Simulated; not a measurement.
# Phonon branches of Ge

A single layer of Ge with a hexagonal cell, 0.6 Å from its lowest to its highest nuclei, a = 3.951 Å in the plane. Frequencies computed with LDA by linear response on a 3 × 3 × 1 mesh of wavevectors (a plane-wave cutoff of 420 eV and 12 × 12 × 1 k-points). The density of states beside it is slightly smoothed.

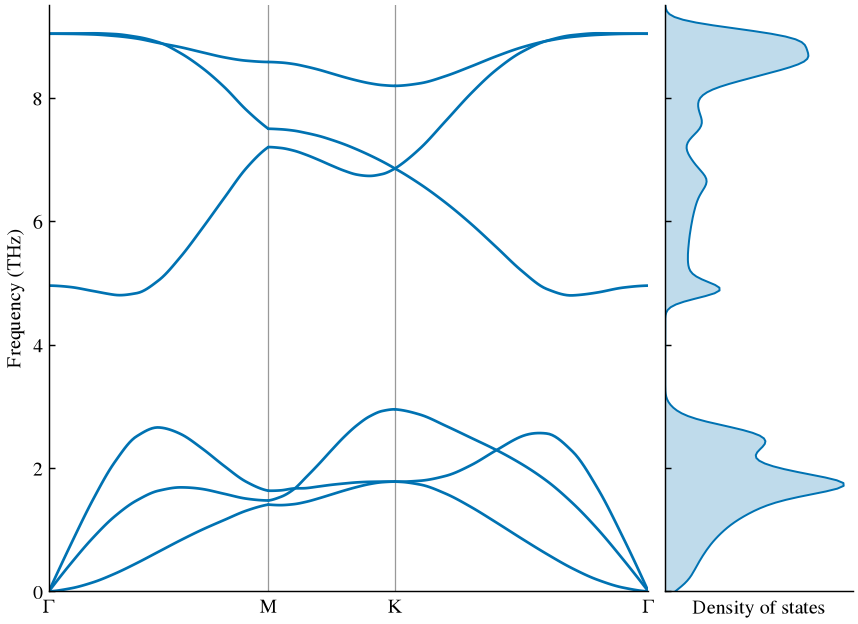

The primitive cell holds two atoms, which makes six branches: three acoustic ones and three optical ones. Between 2.95 and 4.80 THz there are no modes; this gap parts the acoustic from the optical branches. The zero-point energy comes to 28.8 meV per atom.

| point | frequencies (THz) |
| --- | --- |
| Γ | 0.00 (3×), 4.96, 9.04 (2×) |
| M | 1.41, 1.47, 1.63, 7.20, 7.50, 8.58 |
| K | 1.78 (2×), 2.95, 6.86 (2×), 8.20 |

The run (DFPT phonons, LDA, Ge, 2 atoms, k-mesh 12×12×1, cutoff 420 eV, q-mesh 3×3×1) took 86 s on 8 threads of Arm Neoverse V1, shared host.
